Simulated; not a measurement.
## Run report: CH$_{6}$BNSi, phonon calculation

CH$_{6}$BNSi, SMILES NC1B[SiH2]1, computed with RHF/STO-3G.

It belongs to a series of runs on one base structure; here: vibrations at the highest image of the band. Figures and captions count atoms from 1; the log counts them from 0 in places.

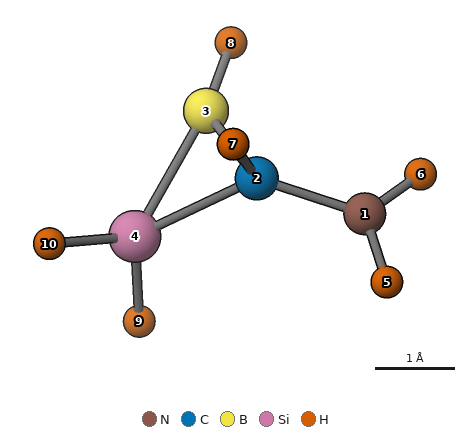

Fig. 1: The input geometry (ball-and-stick view, seen at a tilt; atoms are numbered from 1 in the order of the input).

**Key numbers**

```json
{"quantity": "outcome", "value": "converged"}
{"quantity": "total energy", "value": "−11006.6470 eV"}
{"quantity": "mean-field energy", "value": "−11006.6470 eV"}
{"quantity": "largest force (length of the vector)", "value": "0.012 eV/Å"}
{"quantity": "hardware", "value": "1 thread of Arm Neoverse V1, 24 GiB of memory available, shared host"}
{"quantity": "wall time", "value": "27 s"}
{"quantity": "peak memory", "value": "0.08 GiB"}
```

**The input**
```yaml
crystal:
  periodic: [false, false, false]
  atoms:
    - { symbol: "N", position_ang: [-0.24983, 1.578519, 0.251362] }
    - { symbol: C, position_ang: [0.319779, 0.256323, 0.325212] }
    - { symbol: B, position_ang: [-0.501013, -1.001851, 0.762776] }
    - { symbol: Si, position_ang: [0.337879, -1.138091, -0.908994] }
    - { symbol: H, position_ang: [0.08642, 2.25933, -0.41717] }
    - { symbol: H, position_ang: [-1.043561, 1.84398, 0.818691] }
    - { symbol: H, position_ang: [1.291276, 0.220553, 0.83128] }
    - { symbol: H, position_ang: [-1.317373, -1.258138, 1.538473] }
    - { symbol: H, position_ang: [-0.460866, -1.100501, -2.083617] }
    - { symbol: H, position_ang: [1.620388, -1.711326, -1.115111] }
basis:
  gaussian: { orbitals: STO-3G }
hamiltonian:
  xc: hf
phonons: {}
```

Run as:
```bash
dft run input.yaml --threads 1 --pin off --max-ram 2048MiB --backend cpu --events-out ev --progress --plain --runs-dir out
```

**Output**
```
Engine: dft, aarch64-unknown-linux-gnu
Functional definition: HF
  exchange = exact_x
  correlation = 0
424 factors; integrals over basis functions are off by at most 1.9e-5 eV
mean field evaluation 1: about -11005.2595 eV, gradient 1.8e1 eV
mean field evaluation 2: about -11005.3599 eV, gradient 1.8e1 eV
mean field evaluation 4: about -11006.6380 eV, gradient 1.2e0 eV
mean field evaluation 8: about -11006.6470 eV, gradient 1.4e-2 eV
mean field -11006.64698663 eV, -404.4868161852 hartree, gradient 2.4e-5 eV, S^2 0.000000; 0 other end points of the search recorded, 0 dependent functions left out
the calculation of the forces begins
reference -11006.64698663 eV, -404.4868161852 hartree; 19, 19 occupied and 11, 11 virtual orbitals, 424 factors
these checks for a lower state are left out or cut short: stability, starts, cluster_reference, orbital_swaps, neighbouring_geometries, increment
424 factors; integrals over basis functions are off by at most 1.9e-5 eV
mean field evaluation 16: about -11006.6468 eV, gradient 2.2e-6 eV
mean field -11006.64680194 eV, -404.4868093981 hartree, gradient 2.3e-6 eV, S^2 0.000000; 0 other end points of the search recorded, 0 dependent functions left out
[... from here on the field's lines of each further geometry are left out, up to the last ...]
the calculation of the forces begins
reference -11006.64697602 eV, -404.4868157956 hartree; 19, 19 occupied and 11, 11 virtual orbitals, 424 factors
these checks for a lower state are left out or cut short: stability, starts, cluster_reference, orbital_swaps, neighbouring_geometries, increment
424 factors; integrals over basis functions are off by at most 1.9e-5 eV
mean field -11006.64697610 eV, -404.4868157986 hartree, gradient 2.3e-6 eV, S^2 0.000000; 0 other end points of the search recorded, 0 dependent functions left out
the calculation of the forces begins
reference -11006.64697610 eV, -404.4868157986 hartree; 19, 19 occupied and 11, 11 virtual orbitals, 424 factors
WARN: phonons: modes at or below zero, which the zero-point energy, F, S and C_V leave out: 1, the lowest at -872.87 cm⁻¹. A minimum has none, and a first-order saddle one
Total energy: -11006.64698663 eV, -404.4868161852 hartree
Atom 0 at    -0.249830     1.578519     0.251362 Å, force     0.000102    -0.003867     0.002026 eV/Å
Atom 1 at     0.319779     0.256323     0.325212 Å, force    -0.005496     0.001046     0.007682 eV/Å
Atom 2 at    -0.501013    -1.001851     0.762776 Å, force     0.001160    -0.001227    -0.002067 eV/Å
Atom 3 at     0.337879    -1.138091    -0.908994 Å, force     0.001826    -0.004173     0.005823 eV/Å
Atom 4 at     0.086420     2.259330    -0.417170 Å, force     0.000768     0.002707     0.002731 eV/Å
Atom 5 at    -1.043561     1.843980     0.818691 Å, force    -0.001335     0.002455    -0.002678 eV/Å
Atom 6 at     1.291276     0.220553     0.831280 Å, force     0.002309     0.001226    -0.011988 eV/Å
Atom 7 at    -1.317373    -1.258138     1.538473 Å, force    -0.000706     0.000645    -0.000622 eV/Å
Atom 8 at    -0.460866    -1.100501    -2.083617 Å, force     0.001710     0.002871    -0.000884 eV/Å
Atom 9 at     1.620388    -1.711326    -1.115111 Å, force    -0.000338    -0.001681    -0.000023 eV/Å
Dipole moment:     0.018966    -0.095427    -0.104610 e Å
Vibrations: -872.87 162.96 290.40 312.23 518.01 626.88 744.16 764.53 860.62 937.48 1060.91 1120.93 1154.11 1176.16 1339.69 1418.47 1619.54 1922.97 2868.65 2916.92 3280.53 3511.41 4069.34 4280.75 cm⁻¹, zero-point energy 2.291081 eV
```

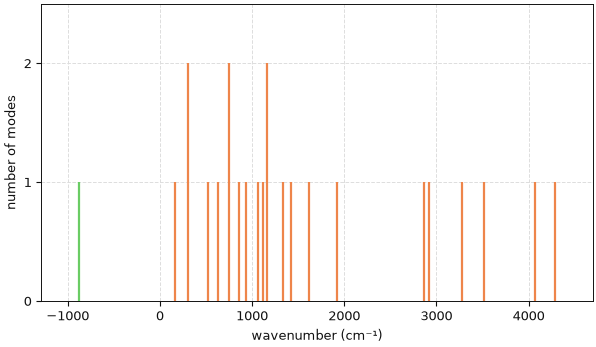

Fig. 2: Harmonic vibrational wavenumbers from the force constants; neighbouring modes closer than 23 cm⁻¹ are counted in one stick, and imaginary ones are drawn at negative wavenumbers. 24 modes from 873i to 4281 cm⁻¹, 1 imaginary beyond 8i (873i cm⁻¹): a first-order saddle point, if the geometry is stationary.
